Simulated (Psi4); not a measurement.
## Property calculation of GaF (charge −1)

GaF, charge −1, multiplicity 2, computed with LC-VV10/aug-cc-pVTZ-DK, UKS, DKH2 (Psi4 1.11).

The geometry is that of the parent species in another charge or spin state. The geometry comes from this level: GFN2-xTB.

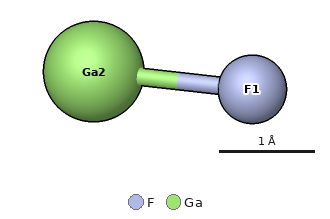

Figure 1. The input geometry (ball-and-stick view, seen at a tilt; atoms are numbered from 1 in the order of the input). Sticks mark near contacts. Bond lengths as drawn: F–Ga 1.80 Å.

## Input file (calc.inp)
```
memory 1600 mb

molecule {
  -1 2
  F      0.000000     0.000000     0.000000
  Ga     0.000000     0.000000     1.799150
  no_reorient
  no_com
}

set reference uks
set scf_type mem_df
set relativistic dkh
set dkh_order 2

e, wfn = energy("lc-vv10/aug-cc-pVTZ-DK", return_wfn=True)
oeprop(wfn, "MAYER_INDICES", "NO_OCCUPATIONS", "ESP_AT_NUCLEI", "WIBERG_LOWDIN_INDICES", "QUADRUPOLE", title="LC-VV10")
```

Run on 1 thread of Intel Xeon (Granite Rapids), 16 GiB of memory available, shared host.

Launched with:
```bash
psi4 calc.inp calc.out -n 1
```

## What the program printed
```
Psi4 1.11 release

Relativistic analytic gradients are not implemented yet, re-routing to finite differences.

   => Loading Basis Set <=

    Name: AUG-CC-PVTZ-DK
    Role: ORBITAL
    Keyword: BASIS

         ---------------------------------------------------------
                                   SCF
                              UKS Reference
                        1 Threads,   1525 MiB Core
         ---------------------------------------------------------

  ==> Geometry <==

    Molecular point group: c2v
    Full point group: C_inf_v

    Geometry (in Angstrom), charge = -1, multiplicity = 2:

       Center              X                  Y                   Z               Mass
    ------------   -----------------  -----------------  -----------------  -----------------
         F            0.000000000000     0.000000000000     0.000000000000    18.998403162730
         GA           0.000000000000     0.000000000000     1.799150000000    68.925573500000

  Running in c2v symmetry.

  Rotational constants: A = ************  B =      0.07556  C =      0.07556 [cm^-1]
  Rotational constants: A = ************  B =   2265.17659  C =   2265.17659 [MHz]
  Nuclear repulsion =   82.061218784942895

  Charge       = -1
  Multiplicity = 2
  Electrons    = 41
  Nalpha       = 21
  Nbeta        = 20

  ==> Algorithm <==

  SCF Algorithm Type is MEM_DF.
  DIIS enabled.
  MOM disabled.
  Fractional occupation disabled.
  Guess Type is SAD.
  Energy threshold   = 1.00e-06
  Density threshold  = 1.00e-06
  Integral threshold = 1.00e-12

  ==> Primary Basis <==

  Basis Set: AUG-CC-PVTZ-DK
    Blend: AUG-CC-PVTZ-DK
    Number of shells: 33
    Number of basis functions: 105
    Number of Cartesian functions: 124
    Spherical Harmonics?: true
    Max angular momentum: 3

  ==> DFT Potential <==

   => LibXC <=

    Version 7.1.2

   => Composite Functional: LC-VV10 <=

    LC-VV10 GGA Exchange-Correlation Functional

    Deriv               =              1
    GGA                 =           TRUE
    Meta                =          FALSE

    Exchange Hybrid     =          FALSE
    MP2 Hybrid          =          FALSE

   => Exchange Functionals <=

    1.0000   HJS screened exchange PBE version [omega = 0.4500]

   => Exact (HF) Exchange <=

    1.0000            HF,LR [omega = 0.4500]

   => Correlation Functionals <=

    1.0000   Perdew, Burke & Ernzerhof

   => LibXC Density Thresholds  <==

    XC_HYB_GGA_XC_LC_VV10:  1.00E-15

   => VV10 Non-Local Parameters <=

    VV10 B              =     6.3000E+00
    VV10 C              =     8.9000E-03

   => Molecular Quadrature <=

    Radial Scheme          =       TREUTLER
    Pruning Scheme         =           NONE
    Nuclear Scheme         =       TREUTLER

    Blocking Scheme        =         OCTREE
    BS radius alpha        =              1
    Pruning alpha          =              1
    Radial Points          =             75
    Spherical Points       =            302
    Total Points           =          44673
    Total Blocks           =            428
    Max Points             =            255
    Max Functions          =            105
    Weights Tolerance      =       1.00E-15

   => Loading Basis Set <=

    Name: (AUG-CC-PVTZ-DK AUX)
    Role: JKFIT
    Keyword: DF_BASIS_SCF

   => Loading Basis Set <=

    Name: (AUG-CC-PVTZ-DK AUX)
    Role: DECON
    Keyword: BASIS_RELATIVISTIC

  ==> Integral Setup <==

  DFHelper Memory: AOs need 0.088 GiB; user supplied 0.994 GiB.
  SCF_SUBTYPE=INCORE selected. In-core MEM_DF algorithm will be used.
  Using in-core AOs.

  ==> MemDFJK: Density-Fitted J/K Matrices <==

    J tasked:                   Yes
    K tasked:                    No
    wK tasked:                  Yes
    Omega:                4.500E-01
    Memory [MiB]:              1018
    Algorithm:                 Core
    Schwarz Cutoff:           1E-12
    Mask sparsity (%):       0.0000
    Fitting Condition:        1E-10

   => Auxiliary Basis Set <=

  Basis Set: (AUG-CC-PVTZ-DK AUX)
    Blend: DEF2-UNIVERSAL-JKFIT
    Number of shells: 85
    Number of basis functions: 343
    Number of Cartesian functions: 464
    Spherical Harmonics?: true
    Max angular momentum: 5

  Cached 100.0% of DFT collocation blocks in 0.123 [GiB].

    Computing 2-order Douglas-Kroll-Hess integrals.
    Adding Douglas-Kroll-Hess corrections to the potential integrals.
  Minimum eigenvalue in the overlap matrix is 1.2033197373E-03.
  Reciprocal condition number of the overlap matrix is 2.7233679958E-04.
    Using symmetric orthogonalization.

  ==> Pre-Iterations <==

  SCF Guess: Superposition of Atomic Densities via on-the-fly atomic UHF (no occupation information).

   -------------------------
    Irrep   Nso     Nmo
   -------------------------
     A1        44      44
     A2        11      11
     B1        25      25
     B2        25      25
   -------------------------
    Total     105     105
   -------------------------

  ==> Iterations <==

                           Total Energy        Delta E     RMS |[F,P]|

   @DF-UKS iter SAD: -2039.19490308489617   -2.03919e+03   0.00000e+00
    Occupation by irrep:
             A1    A2    B1    B2
    DOCC [    12,    0,    4,    4 ]
    SOCC [     0,    0,    0,    1 ]
    NA   [    12,    0,    4,    5 ]
    NB   [    12,    0,    4,    4 ]

   @DF-UKS iter   1: -2042.05285866166878   -2.85796e+00   3.49475e-02 DIIS/ADIIS
    Occupation by irrep:
             A1    A2    B1    B2
    DOCC [    11,    1,    4,    4 ]
    SOCC [     0,    0,    0,    1 ]
    NA   [    11,    1,    4,    5 ]
    NB   [    11,    1,    4,    4 ]

   @DF-UKS iter   2: -1987.14800185655872    5.49049e+01   1.28293e-01 ADIIS
   @DF-UKS iter   3: -2042.76359117468155   -5.56156e+01   3.17978e-02 DIIS/ADIIS
   @DF-UKS iter   4: -2043.35082375648585   -5.87233e-01   7.26924e-03 DIIS/ADIIS
   @DF-UKS iter   5: -2043.40142744157833   -5.06037e-02   1.06601e-03 DIIS/ADIIS
   @DF-UKS iter   6: -2043.40328729913472   -1.85986e-03   5.70505e-04 DIIS/ADIIS
   @DF-UKS iter   7: -2043.40415948490454   -8.72186e-04   1.37883e-04 DIIS/ADIIS
   @DF-UKS iter   8: -2043.40443640900844   -2.76924e-04   6.68664e-05 DIIS
   @DF-UKS iter   9: -2043.40455394890000   -1.17540e-04   4.23858e-05 DIIS
   @DF-UKS iter  10: -2043.40458569241150   -3.17435e-05   9.79079e-06 DIIS
   @DF-UKS iter  11: -2043.40458860008903   -2.90768e-06   3.34375e-06 DIIS
   @DF-UKS iter  12: -2043.40458879577955   -1.95691e-07   1.34106e-06 DIIS
   @DF-UKS iter  13: -2043.40458880437632   -8.59677e-09   2.22449e-07 DIIS
  Energy and wave function converged.

  ==> Post-Iterations <==

   Electrons on quadrature grid:
      Nalpha   =   21.0000094693 ; deviation = 9.469e-06
      Nbeta    =   20.0000086733 ; deviation = 8.673e-06
      Ntotal   =   41.0000181426 ; deviation = 1.814e-05

   @Spin Contamination Metric:   9.573306006E-03
   @S^2 Expected:                7.500000000E-01
   @S^2 Observed:                7.595733060E-01
   @S   Expected:                5.000000000E-01
   @S   Observed:                5.000000000E-01

    Orbital Energies [Eh]
    ---------------------

    Alpha Occupied:

       1A1  -375.637596     2A1   -46.442048     1B1   -40.450004
       1B2   -40.448585     3A1   -40.446826     4A1   -24.262762
       5A1    -5.485956     2B1    -3.679162     2B2    -3.673639
       6A1    -3.670415     7A1    -1.063128     8A1    -0.725425
       1A2    -0.724619     3B1    -0.723510     3B2    -0.719367
       9A1    -0.718301    10A1    -0.387428     4B2    -0.321862
       4B1    -0.319233    11A1    -0.197510     5B2    -0.002927

    Alpha Virtual:

      12A1     0.137414     5B1     0.146155    13A1     0.149671
       6B2     0.183959     6B1     0.223042    14A1     0.236583
       2A2     0.238941     7B2     0.243274    15A1     0.243775
       7B1     0.249037    16A1     0.273911    17A1     0.361687
      18A1     0.427314     8B1     0.439883     8B2     0.442413
       9B2     0.512027    19A1     0.512109     9B1     0.516709
       3A2     0.534305    20A1     0.536379    10B2     0.544964
      10B1     0.545410    11B2     0.547020     4A2     0.548410
      21A1     0.549220    11B1     0.551244    22A1     0.553912
      12B1     0.683728    12B2     0.686048    23A1     0.693062
      24A1     0.830749     5A2     1.149337    25A1     1.149538
      26A1     1.194033    13B1     1.204175    13B2     1.206901
      27A1     1.319877     6A2     1.330607    28A1     1.331920
      14B2     1.346891    14B1     1.347460    15B1     1.354460
      15B2     1.357508     7A2     1.379005    29A1     1.380157
      16B1     1.385514    16B2     1.390068    30A1     1.522571
      31A1     1.680352    32A1     1.711699    17B1     1.731625
      17B2     1.737175    18B1     2.311835    18B2     2.320241
      33A1     2.400643    34A1     2.878999     8A2     2.951777
      35A1     2.951830    19B2     2.994778    19B1     2.994779
      20B1     3.029462    20B2     3.031796     9A2     3.125663
      36A1     3.125732    37A1     3.241100    21B1     3.476901
      21B2     3.479755    38A1     3.773377    22B1     5.183289
      22B2     5.184681    39A1     5.450411    23B2     8.624635
      23B1     8.624640    40A1     8.678843    10A2     8.679217
      24B1     8.859585    24B2     8.861019    41A1     8.877938
      42A1     9.070737    11A2     9.071094    25B1     9.168429
      25B2     9.169005    43A1     9.190508    44A1    12.538534

    Beta Occupied:

       1A1  -375.637331     2A1   -46.442121     1B1   -40.450029
       1B2   -40.448208     3A1   -40.446835     4A1   -24.261844
       5A1    -5.485873     2B1    -3.679392     2B2    -3.672762
       6A1    -3.670602     7A1    -1.061338     8A1    -0.724989
       3B1    -0.723867     1A2    -0.723096     3B2    -0.717992
       9A1    -0.716911    10A1    -0.380654     4B1    -0.318600
       4B2    -0.314013    11A1    -0.175897

    Beta Virtual:

      12A1     0.143220     5B1     0.149253    13A1     0.151685
       5B2     0.155126     6B1     0.227022     6B2     0.241541
      14A1     0.244314     2A2     0.250340     7B1     0.250578
      15A1     0.251364     7B2     0.259788    16A1     0.277440
      17A1     0.367791    18A1     0.429835     8B1     0.439861
       8B2     0.443402    19A1     0.513599     9B1     0.518182
       9B2     0.534617    20A1     0.550507    10B1     0.551325
       3A2     0.552036    10B2     0.552144    11B1     0.552722
      21A1     0.552882     4A2     0.555830    22A1     0.563481
      11B2     0.563838    12B1     0.685214    23A1     0.694501
      12B2     0.695557    24A1     0.836386     5A2     1.150318
      25A1     1.150370    26A1     1.194422    13B1     1.204063
      13B2     1.210157    27A1     1.320216     6A2     1.342774
      28A1     1.344644    14B1     1.353847    15B1     1.362673
      14B2     1.362740    15B2     1.363884    16B1     1.386863
       7A2     1.388874    29A1     1.389686    16B2     1.401131
      30A1     1.525451    31A1     1.685774    32A1     1.714364
      17B1     1.732772    17B2     1.745010    18B1     2.313356
      18B2     2.330678    33A1     2.400754    34A1     2.880305
       8A2     2.952998    35A1     2.953038    19B1     2.994780
      19B2     2.994782    20B1     3.029786    20B2     3.034119
      36A1     3.126843     9A2     3.126851    37A1     3.243268
      21B1     3.477083    21B2     3.482152    38A1     3.774267
      22B1     5.184055    22B2     5.188671    39A1     5.451447
      23B2     8.626862    23B1     8.626865    40A1     8.680400
      10A2     8.680798    24B1     8.859894    24B2     8.863310
      41A1     8.878848    42A1     9.074115    11A2     9.074524
      25B1     9.168934    25B2     9.172374    43A1     9.191966
      44A1    12.540388

    Final Occupation by Irrep:
             A1    A2    B1    B2
    DOCC [    11,    1,    4,    4 ]
    SOCC [     0,    0,    0,    1 ]
    NA   [    11,    1,    4,    5 ]
    NB   [    11,    1,    4,    4 ]

  @DF-UKS Final Energy: -2043.40458880437632

   => Energetics <=

    Nuclear Repulsion Energy =             82.0612187849428949
    One-Electron Energy =               -3019.7072197735515147
    Two-Electron Energy =                 970.9060879723351718
    DFT Exchange-Correlation Energy =     -76.8252017624664205
    Empirical Dispersion Energy =           0.0000000000000000
    VV10 Nonlocal Energy =                  0.1605259743634599
    Total Energy =                      -2043.4045888043763171

  UHF NO Occupations:
  HONO-2 :    4 B2 1.9999372
  HONO-1 :   11 A1 1.9953224
  HONO-0 :    5 B2 1.0000000
  LUNO+0 :   12 A1 0.0046776
  LUNO+1 :    6 B2 0.0000628
  LUNO+2 :   13 A1 0.0000239
  LUNO+3 :    2 A2 0.0000158

Computation Completed

Properties will be evaluated at   0.000000,   0.000000,   0.000000 [a0]

Properties computed using the SCF density matrix

 Multipole Moments:

 ------------------------------------------------------------------------------------
     Multipole            Electronic (a.u.)      Nuclear  (a.u.)        Total (a.u.)
 ------------------------------------------------------------------------------------

 L = 1.  Multiply by 2.5417464519 to convert [e a0] to [Debye]
 Dipole X            :          0.0000000            0.0000000            0.0000000
 Dipole Y            :          0.0000000            0.0000000            0.0000000
 Dipole Z            :       -108.2841777          105.3969235           -2.8872542
 Magnitude           :                                                    2.8872542

 ------------------------------------------------------------------------------------

	total time  =         11 seconds =       0.18 minutes

Properties will be evaluated at   0.000000,   0.000000,   0.000000 [a0]

Properties computed using the LC-VV10 density matrix

 Electrostatic potentials at the nuclear coordinates:
 ---------------------------------------------
   Center     Electrostatic Potential (a.u.)
 ---------------------------------------------
    1  F           -26.891295657631
    2 GA           -152.826571910679
 ---------------------------------------------

 Multipole Moments:

 ------------------------------------------------------------------------------------
     Multipole            Electronic (a.u.)      Nuclear  (a.u.)        Total (a.u.)
 ------------------------------------------------------------------------------------

 L = 1.  Multiply by 2.5417464519 to convert [e a0] to [Debye]
 Dipole X            :          0.0000000            0.0000000            0.0000000
 Dipole Y            :          0.0000000            0.0000000            0.0000000
 Dipole Z            :       -108.2841777          105.3969235           -2.8872542
 Magnitude           :                                                    2.8872542

 L = 2.  Multiply by 1.3450342976 to convert [e a0^2] to [Debye ang]
 Quadrupole XX       :        -20.4069147            0.0000000          -20.4069147
 Quadrupole XY       :          0.0000000            0.0000000            0.0000000
 Quadrupole XZ       :          0.0000000            0.0000000            0.0000000
 Quadrupole YY       :        -32.0596973            0.0000000          -32.0596973
 Quadrupole YZ       :          0.0000000            0.0000000            0.0000000
 Quadrupole ZZ       :       -394.1939520          358.3390802          -35.8548718
 Traceless XX        :        128.4799400         -119.4463601            9.0335799
 Traceless YY        :        116.8271573         -119.4463601           -2.6192027
 Traceless ZZ        :       -245.3070974          238.8927201           -6.4143772

 ------------------------------------------------------------------------------------

  Mayer Bond Indices:

  Total Bond Index:
  Irrep: 1 Size: 2 x 2

                 1                   2

    1     0.00000000000000     0.02474976557102
    2     0.02474976557102     0.00000000000000

  Alpha Contribution:
  Irrep: 1 Size: 2 x 2

                 1                   2

    1     0.00000000000000    -0.01477747394864
    2    -0.01477747394864     0.00000000000000

  Beta Contribution:
  Irrep: 1 Size: 2 x 2

                 1                   2

    1     0.00000000000000     0.03952723951966
    2     0.03952723951966     0.00000000000000

  Atomic Valences:

 #  #
 Irrep: 1
      1:    0.024749765571018
      2:    0.024749765571018

  Wiberg Bond Indices using Orthogonal Lowdin Orbitals:

  Total Bond Index:
  Irrep: 1 Size: 2 x 2

                 1                   2

    1     0.00000000000000     2.29987477074512
    2     2.29987477074512     0.00000000000000

  Alpha Contribution:
  Irrep: 1 Size: 2 x 2

                 1                   2

    1     0.00000000000000     1.21033349173633
    2     1.21033349173633     0.00000000000000

  Beta Contribution:
  Irrep: 1 Size: 2 x 2

                 1                   2

    1     0.00000000000000     1.08954127900880
    2     1.08954127900880     0.00000000000000

  Atomic Valences:

 #  #
 Irrep: 1
      1:    2.299874770745125
      2:    2.299874770745125

  Natural Orbital Occupations:

  Alpha Occupations:
  HONO-2 :    9 A1    1.000
  HONO-1 :   10 A1    1.000
  HONO-0 :   11 A1    1.000
  LUNO+0 :   12 A1    0.000
  LUNO+1 :   13 A1    0.000
  LUNO+2 :    5 B1    0.000
  LUNO+3 :   14 A1    0.000

  Beta Occupations:
  HONO-2 :    9 A1    1.000
  HONO-1 :   10 A1    1.000
  HONO-0 :   11 A1    1.000
  LUNO+0 :   12 A1    0.000
  LUNO+1 :   13 A1    0.000
  LUNO+2 :   14 A1    0.000
  LUNO+3 :    5 B2    0.000

  Total Occupations:
  HONO-2 :    9 A1    2.000
  HONO-1 :   10 A1    2.000
  HONO-0 :   11 A1    2.000
  LUNO+0 :    5 B2    1.000
  LUNO+1 :    5 B1    0.000
  LUNO+2 :    2 A2    0.000
  LUNO+3 :    6 B1    0.000

    Psi4 run time: 0:00:11.82
```

## Key numbers

- outcome: converged
- total energy: −2043.404589 hartree
- basis functions: 105
- ⟨S²⟩: 0.760
- wall time: 13 s
- peak memory: 0.82 GiB
